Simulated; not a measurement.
## SiH$_{2}$Cl$_{4}$: geometry relaxation

System: SiH$_{2}$Cl$_{4}$.
Method: RKS PBE-D4/def2-SVP.

The input holds or restrains some coordinates. It belongs to a series of runs on one base structure; here: pulled along the bonds that form and break, towards end B. Figures and captions count atoms from 1; the log counts them from 0 in places.

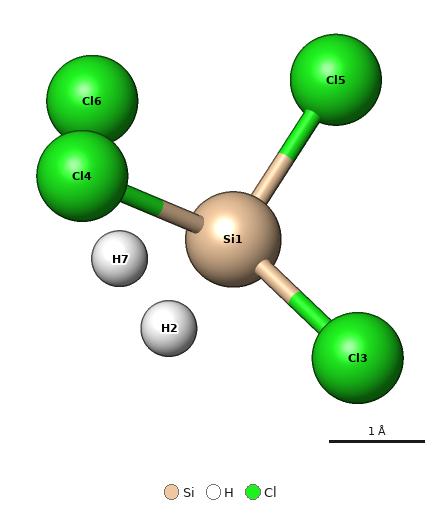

*The input geometry (ball-and-stick view, seen at a tilt; atoms are numbered from 1 in the order of the input).*

Bond lengths as drawn: Cl–Si 2.13 Å.

## Input
```yaml
crystal:
  periodic: [false, false, false]
  atoms:
    - { symbol: Si, position_ang: [0.0, 0.0, 0.0] }
    - { symbol: H, position_ang: [0.0, 0.0, 1.81] }
    - { symbol: Cl, position_ang: [2.0086, 0.0, -0.7093] }
    - { symbol: Cl, position_ang: [-1.0032, 1.7381, -0.7093] }
    - { symbol: Cl, position_ang: [-1.0032, -1.7381, -0.7093] }
    - { symbol: Cl, position_ang: [-2.306, 0.0, 0.7662] }
    - { symbol: H, position_ang: [-0.9541, 0.0, 1.8716] }
basis:
  gaussian: { orbitals: def2-SVP }
hamiltonian:
  xc: pbe
  dispersion: d4
relax:
  f_tol: 0.15
  max_steps: 25
  restrain:
    - { distance: [0, 5], at: 2.13, k: 30.0 }
    - { distance: [6, 1], at: 0.66, k: 30.0 }
    - { distance: [0, 1], at: 2.66, k: 30.0 }
    - { distance: [6, 5], at: 2.57, k: 30.0 }
output:
  orbitals: {}
```

Run as:
```bash
dft run input.yaml --threads 2 --pin off --max-ram 3072MiB --backend cpu --events-out ev --progress --plain --runs-dir out
```

## Output
```
The last accepted step is kept in [file] (removed where the run ends without a failure and the disk answers)
Engine: dft, x86_64-unknown-linux-gnu
Functional definition: PBE
  parameter kappa = 0.804
  parameter beta = 0.06672455060314922
  exchange = pbe_x(kappa = kappa, mu = beta*pi^2/3)
  correlation = pbe_c(beta = beta)
1092 factors; their error is unknown
mean field evaluation 1: about -57956.6996 eV, gradient 2.3e1 eV
mean field evaluation 2: about -57928.4838 eV, gradient 8.6e1 eV
mean field evaluation 4: about -57958.1373 eV, gradient 6.3e0 eV
mean field evaluation 8: about -57958.2613 eV, gradient 1.0e-1 eV
mean field evaluation 16: about -57958.1818 eV, gradient 1.3e-4 eV
mean field evaluation 32: about -57951.2422 eV, gradient 1.2e1 eV
mean field -57958.18175970 eV, -2129.9238942023 hartree, gradient 4.6e-5 eV, S^2 0.000000; 3 other end points of the search recorded, 0 dependent functions left out
the calculation of the forces begins
reference -57958.18178835 eV, -2129.9238952552 hartree; 42, 42 occupied and 58, 58 virtual orbitals, 1092 factors
relax step   1: F+E_penalty+E_count = -57958.49315819 eV  Δ(F+E_penalty+E_count) = +0.000e0 eV  max|allowed force component| = 3.984e0 eV/Å  E_restraint = 23.67950824 eV  max|allowed force component, restraints' pulls added| = 2.669e1 eV/Å  Δτ_max = 0.0000 Å  (85 SCF iters, accepted)
  distance Si 0 - Cl 5 = 2.4300 Å
  distance H 6 - H 1 = 0.9561 Å
  distance Si 0 - H 1 = 1.8100 Å
  distance H 6 - Cl 5 = 1.7463 Å
these checks for a lower state are left out or cut short: starts, cluster_reference, orbital_swaps, neighbouring_geometries, increment
1092 factors; their error is unknown
mean field -57958.20752888 eV, -2129.9248412022 hartree, gradient 1.6e-5 eV, S^2 0.000000; 0 other end points of the search recorded, 0 dependent functions left out
[... from here on the field's lines of each further geometry are left out, up to the last ...]
relax step   2: F+E_penalty+E_count = -57958.52493158 eV  Δ(F+E_penalty+E_count) = -3.177e-2 eV  max|allowed force component| = 2.600e0 eV/Å  E_restraint = 9.08869434 eV  max|allowed force component, restraints' pulls added| = 1.499e1 eV/Å  Δτ_max = 0.1947 Å  (38 SCF iters, accepted)
relax step   3: F+E_penalty+E_count = -57959.00380886 eV  Δ(F+E_penalty+E_count) = -4.789e-1 eV  max|allowed force component| = 3.832e0 eV/Å  E_restraint = 1.85528930 eV  max|allowed force component, restraints' pulls added| = 6.611e0 eV/Å  Δτ_max = 0.1948 Å  (38 SCF iters, accepted)
relax step   4: F+E_penalty+E_count = -57960.45023393 eV  Δ(F+E_penalty+E_count) = -1.446e0 eV  max|allowed force component| = 2.945e0 eV/Å  E_restraint = 0.09499635 eV  max|allowed force component, restraints' pulls added| = 1.908e0 eV/Å  Δτ_max = 0.1941 Å  (33 SCF iters, accepted)
relax step   5: F+E_penalty+E_count = -57961.06550514 eV  Δ(F+E_penalty+E_count) = -6.153e-1 eV  max|allowed force component| = 2.150e0 eV/Å  E_restraint = 0.06037394 eV  max|allowed force component, restraints' pulls added| = 8.208e-1 eV/Å  Δτ_max = 0.1948 Å  (32 SCF iters, accepted)
relax step   6: F+E_penalty+E_count = -57961.49254576 eV  Δ(F+E_penalty+E_count) = -4.270e-1 eV  max|allowed force component| = 1.689e0 eV/Å  E_restraint = 0.07412483 eV  max|allowed force component, restraints' pulls added| = 7.495e-1 eV/Å  Δτ_max = 0.1995 Å  (32 SCF iters, accepted)
relax step   7: F+E_penalty+E_count = -57961.86641047 eV  Δ(F+E_penalty+E_count) = -3.739e-1 eV  max|allowed force component| = 1.067e0 eV/Å  E_restraint = 0.10033122 eV  max|allowed force component, restraints' pulls added| = 1.541e0 eV/Å  Δτ_max = 0.1918 Å  (30 SCF iters, accepted)
relax step   8: F+E_penalty+E_count = -57962.16888861 eV  Δ(F+E_penalty+E_count) = -3.025e-1 eV  max|allowed force component| = 1.094e0 eV/Å  E_restraint = 0.10053741 eV  max|allowed force component, restraints' pulls added| = 1.236e0 eV/Å  Δτ_max = 0.1999 Å  (31 SCF iters, accepted)
relax step   9: F+E_penalty+E_count = -57962.35481784 eV  Δ(F+E_penalty+E_count) = -1.859e-1 eV  max|allowed force component| = 1.436e0 eV/Å  E_restraint = 0.08829627 eV  max|allowed force component, restraints' pulls added| = 4.466e-1 eV/Å  Δτ_max = 0.1993 Å  (28 SCF iters, accepted)
the calculation of the forces begins
reference -57962.04929339 eV, -2130.0660234441 hartree; 42, 42 occupied and 58, 58 virtual orbitals, 1092 factors
relax step  10: F+E_penalty+E_count = -57962.35772158 eV  Δ(F+E_penalty+E_count) = -2.904e-3 eV  max|allowed force component| = 1.751e0 eV/Å  E_restraint = 0.08028605 eV  max|allowed force component, restraints' pulls added| = 2.926e-2 eV/Å  Δτ_max = 0.0560 Å  (23 SCF iters, accepted)
```

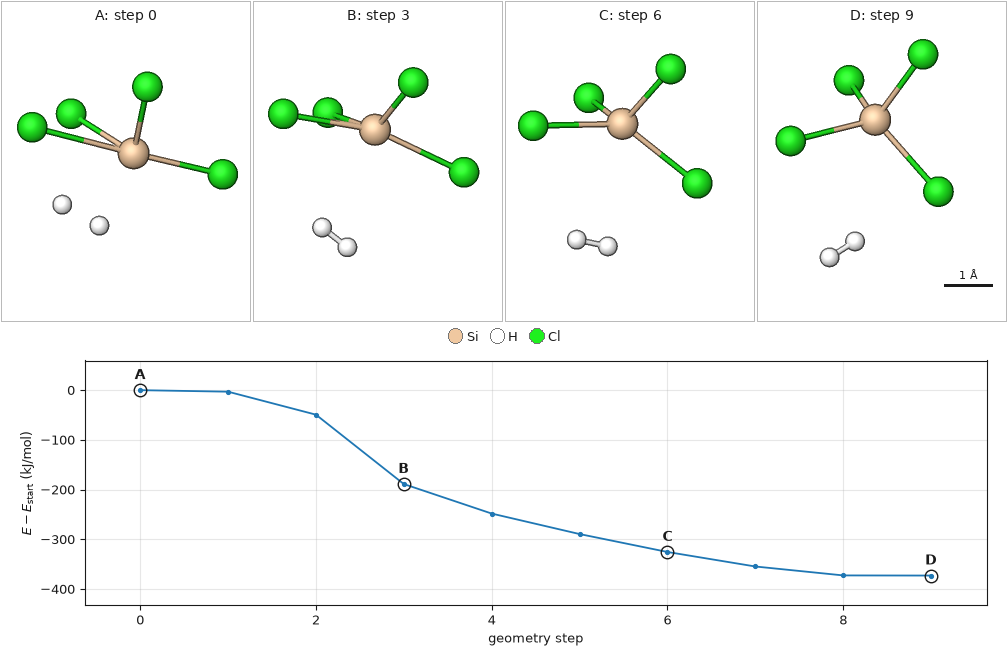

*Frames of the restrained relaxation (ball-and-stick view, seen at a tilt) above the curves, on which the letters mark them (the first geometry is step 0 here and step 1 in the log).*

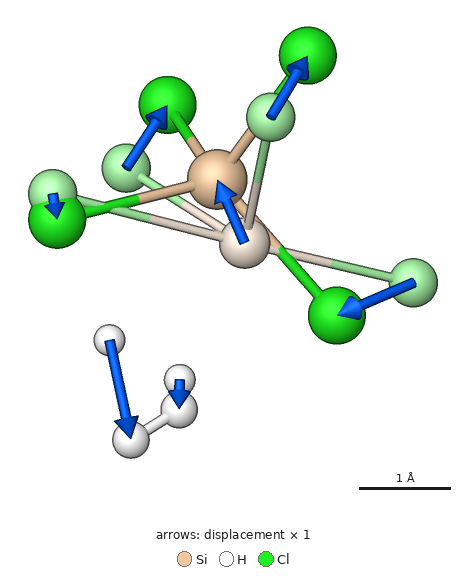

*Start (faint) and end (solid) with the displacements as blue arrows, at true length (ball-and-stick view, seen at a tilt). The two geometries are laid on each other by the best rigid fit.*

After 9 geometry steps the energy has fallen by 372.9 kJ/mol. Largest force component: 4 eV/Å at the start, 1.8 eV/Å at the end. The atom that moves furthest after the best rigid fit is H7 (1.14 Å). By element the largest moves are H 1.14 Å, Cl 1.06 Å, Si 0.77 Å. Distances before and after: Si1–Cl6 2.430 → 2.101 Å, H2–H7 0.956 → 0.721 Å, Si1–Cl4 2.128 → 2.053 Å, Si1–Cl3 2.130 → 2.057 Å. New bonds form: H2–H7 (0.96 → 0.72 Å). Among the angles that change: Cl3–Si1–Cl6 178.9° → 119.4°, Cl4–Si1–Cl6 70.0° → 106.6°, Cl3–Si1–Cl4 109.5° → 106.9°. (Atoms are counted from 1 in the order of the input.)

```
  distance Si 0 - Cl 5 = 2.1008 Å
  distance H 6 - H 1 = 0.7212 Å
  distance Si 0 - H 1 = 2.6857 Å
  distance H 6 - Cl 5 = 2.5798 Å
1092 factors; their error is unknown
mean field -57962.04926452 eV, -2130.0660223832 hartree, gradient 4.6e-5 eV, S^2 0.000000; 1 other end points of the search recorded, 0 dependent functions left out
the calculation of the forces begins
reference -57962.04929339 eV, -2130.0660234441 hartree; 42, 42 occupied and 58, 58 virtual orbitals, 1092 factors
Total energy: -57962.35775045 eV, -2130.0773590318 hartree
Atom 0 at    -0.594575     0.000009    -0.464882 Å, force    -0.817755    -0.000047    -0.136030 eV/Å
Atom 1 at     0.097383    -0.000228     2.130150 Å, force     1.150499    -0.000965    -0.799767 eV/Å
Atom 2 at     1.361042     0.000013     0.172957 Å, force    -0.029264     0.000010    -0.005452 eV/Å
Atom 3 at    -0.848736     1.686240    -1.608769 Å, force     0.004999     0.002555    -0.010529 eV/Å
Atom 4 at    -0.848698    -1.686222    -1.608781 Å, force     0.004971    -0.002529    -0.010541 eV/Å
Atom 5 at    -2.142195    -0.000018     0.955809 Å, force     0.414870     0.000015    -0.788293 eV/Å
Atom 6 at    -0.282122     0.000206     2.743417 Å, force    -0.728320     0.000961     1.750612 eV/Å
Dipole moment:     0.051589     0.000013    -0.009222 e Å
```

## Trajectory as extended XYZ (Å, eV, eV/Å), 10 frames, from step=1 to step=10
```
7
Properties=species:S:1:pos:R:3:forces:R:3 step=1 energy=-57958.49316
Si    0.0000    0.0000    0.0000   -1.6355   0.0000  -0.7032
H     0.0000    0.0000    1.8100    1.1194   0.0000  -0.7491
Cl    2.0086    0.0000   -0.7093   -1.0646   0.0000   0.6432
Cl   -1.0032    1.7381   -0.7093    2.4773   0.9411  -1.0876
Cl   -1.0032   -1.7381   -0.7093    2.4773  -0.9411  -1.0876
Cl   -2.3060    0.0000    0.7662   -2.0702   0.0000   3.9842
H    -0.9541    0.0000    1.8716   -1.3038   0.0000  -0.9999
7
Properties=species:S:1:pos:R:3:forces:R:3 step=2 energy=-57958.52493
Si   -0.1071    0.0000   -0.1515   -1.8929   0.0000  -0.1640
H    -0.0108    0.0000    2.0032    1.6374   0.0000   0.0219
Cl    1.9841    0.0000   -0.7005   -1.5762   0.0000   0.8264
Cl   -0.9792    1.7687   -0.7361    2.1203   1.6158  -1.4809
Cl   -0.9792   -1.7687   -0.7361    2.1203  -1.6158  -1.4809
Cl   -2.3730    0.0000    0.6605   -1.4121   0.0000   2.6004
H    -0.7927    0.0000    1.9804   -0.9969   0.0000  -0.3229
7
Properties=species:S:1:pos:R:3:forces:R:3 step=3 energy=-57959.00381
Si   -0.2610    0.0000   -0.2710   -0.9306   0.0000   0.2557
H     0.0317    0.0000    2.1635    3.8322   0.0000   0.5014
Cl    1.9308    0.0000   -0.6752   -2.1971   0.0000   0.9035
Cl   -0.9408    1.8157   -0.7745    1.6649   2.3552  -1.6949
Cl   -0.9408   -1.8157   -0.7745    1.6649  -2.3552  -1.6949
Cl   -2.4174    0.0000    0.5454   -0.7714   0.0000   2.0415
H    -0.6604    0.0000    2.1062   -3.2631   0.0000  -0.3122
7
Properties=species:S:1:pos:R:3:forces:R:3 step=4 energy=-57960.45023
Si   -0.4416    0.0000   -0.3178   -0.3335   0.0000  -0.3587
H     0.1220    0.0000    2.2751    2.9446   0.0000   0.3236
Cl    1.7723    0.0000   -0.6101   -1.9084   0.0000   0.8357
Cl   -0.8390    1.9445   -0.8781    0.8635   0.4828  -0.7795
Cl   -0.8390   -1.9445   -0.8781    0.8635  -0.4828  -0.7795
Cl   -2.4533    0.0000    0.5180    0.2064   0.0000   0.9689
H    -0.5794    0.0000    2.2109   -2.6360   0.0000  -0.2104
7
Properties=species:S:1:pos:R:3:forces:R:3 step=5 energy=-57961.06550
Si   -0.5246    0.0000   -0.3332   -0.2273   0.0000  -0.3698
H     0.1762    0.0000    2.2501    2.1500   0.0000   0.0525
Cl    1.6090    0.0000   -0.5039   -0.6848   0.0000   0.8208
Cl   -0.7564    1.9563   -0.9609    0.1115   0.1754  -0.5655
Cl   -0.7564   -1.9563   -0.9609    0.1115  -0.1754  -0.5655
Cl   -2.4627    0.0000    0.5698    0.4325   0.0000   0.5341
H    -0.5430    0.0000    2.2590   -1.8934   0.0000   0.0933
7
Properties=species:S:1:pos:R:3:forces:R:3 step=6 energy=-57961.49255
Si   -0.5557    0.0000   -0.3489   -0.4094   0.0000  -0.3460
H     0.2225    0.0000    2.2137    1.6888   0.0000  -0.0988
Cl    1.5512    0.0000   -0.3130   -0.3787   0.0000   0.7495
Cl   -0.7731    1.9131   -1.1057   -0.0254  -0.0300  -0.5129
Cl   -0.7731   -1.9131   -1.1057   -0.0254   0.0300  -0.5129
Cl   -2.4339    0.0000    0.6497    0.6026   0.0000   0.3639
H    -0.4959    0.0000    2.3299   -1.4526   0.0000   0.3571
7
Properties=species:S:1:pos:R:3:forces:R:3 step=7 energy=-57961.86641
Si   -0.5791    0.0000   -0.3754   -0.4787   0.0000  -0.2521
H     0.2497    0.0000    2.1662    1.0675   0.0000  -0.0520
Cl    1.5054    0.0000   -0.1267   -0.4506   0.0000   0.5176
Cl   -0.7970    1.8661   -1.2446   -0.0238  -0.2380  -0.3921
Cl   -0.7970   -1.8661   -1.2446   -0.0238   0.2380  -0.3921
Cl   -2.3907    0.0000    0.7344    0.7576   0.0000   0.0825
H    -0.4492    0.0000    2.4106   -0.8481   0.0000   0.4881
7
Properties=species:S:1:pos:R:3:forces:R:3 step=8 energy=-57962.16889
Si   -0.5875    0.0000   -0.3802   -0.6780   0.0000  -0.4901
H     0.2450    0.0000    2.1704    1.0938   0.0000  -0.1303
Cl    1.4560    0.0000    0.0115   -0.3222   0.0000   0.3870
Cl   -0.8229    1.7678   -1.4168   -0.0145  -0.1494  -0.1752
Cl   -0.8229   -1.7678   -1.4168   -0.0145   0.1494  -0.1752
Cl   -2.3247    0.0000    0.8263    0.7980   0.0000  -0.1437
H    -0.4009    0.0000    2.5255   -0.8626   0.0000   0.7274
7
Properties=species:S:1:pos:R:3:forces:R:3 step=9 energy=-57962.35482
Si   -0.6029    0.0000   -0.4564   -0.8421   0.0000  -0.0924
H     0.1525    0.0000    2.1204    1.0831  -0.0001  -0.4748
Cl    1.3527    0.0000    0.1819    0.0334   0.0000  -0.0487
Cl   -0.8411    1.7048   -1.5766   -0.0066  -0.0484  -0.0610
Cl   -0.8411   -1.7048   -1.5766   -0.0066   0.0484  -0.0610
Cl   -2.1793    0.0000    0.9364    0.5082   0.0000  -0.6986
H    -0.2988    0.0000    2.6909   -0.7694   0.0001   1.4365
7
Properties=species:S:1:pos:R:3:forces:R:3 step=10 energy=-57962.35772
Si   -0.5946    0.0000   -0.4649   -0.8178   0.0000  -0.1360
H     0.0974   -0.0002    2.1301    1.1505  -0.0010  -0.7998
Cl    1.3610    0.0000    0.1730   -0.0293   0.0000  -0.0055
Cl   -0.8487    1.6862   -1.6088    0.0050   0.0026  -0.0105
Cl   -0.8487   -1.6862   -1.6088    0.0050  -0.0025  -0.0105
Cl   -2.1422    0.0000    0.9558    0.4149   0.0000  -0.7883
H    -0.2821    0.0002    2.7434   -0.7283   0.0010   1.7506
```

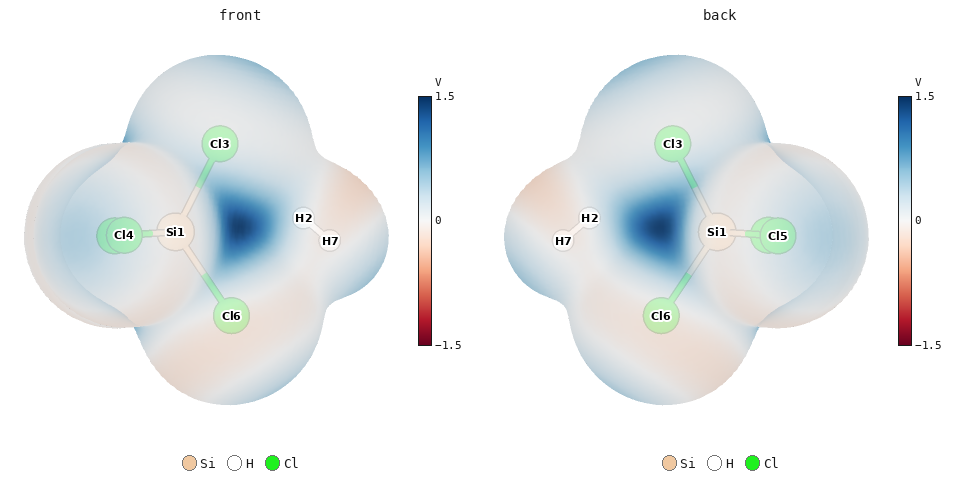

*The electrostatic potential painted on the density surface at 0.002 e/bohr³, seen face on and from behind; the colour scale runs from red (negative) to blue (positive).*

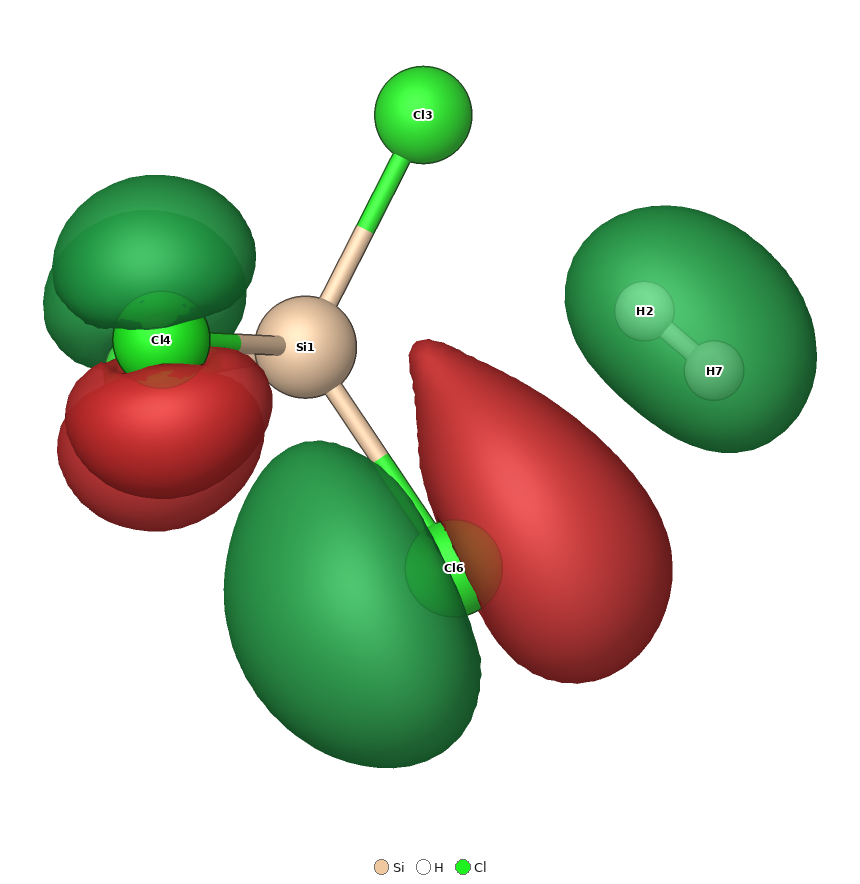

*One frontier orbital at ±0.08 Å⁻³ᐟ² (green and red are the two phases), seen face on.*

The HOMO−1, at −7.89 eV.

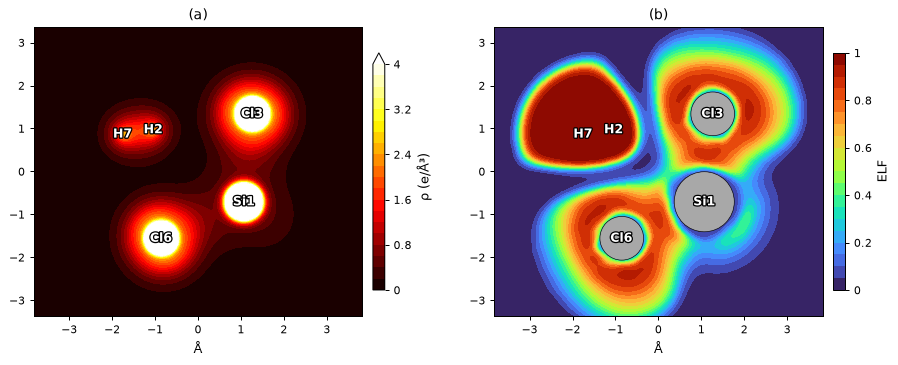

*(a) electron density; (b) electron localisation function on the plane of atoms Cl3, Si1 and Cl6. Grey discs, where drawn, cover atomic cores.*

## Summary

```tsv
quantity	value
outcome	converged under the restraints of the input
total energy	−57962.3578 eV
mean-field energy	−57962.0493 eV
largest force (length of the vector) at the end, held atoms and coordinates included	1.896 eV/Å
hardware	2 threads of Intel Xeon (Sapphire Rapids), 32 GiB of memory available, shared host
wall time	17 s (CPU time 32 s)
peak memory	0.22 GiB
```
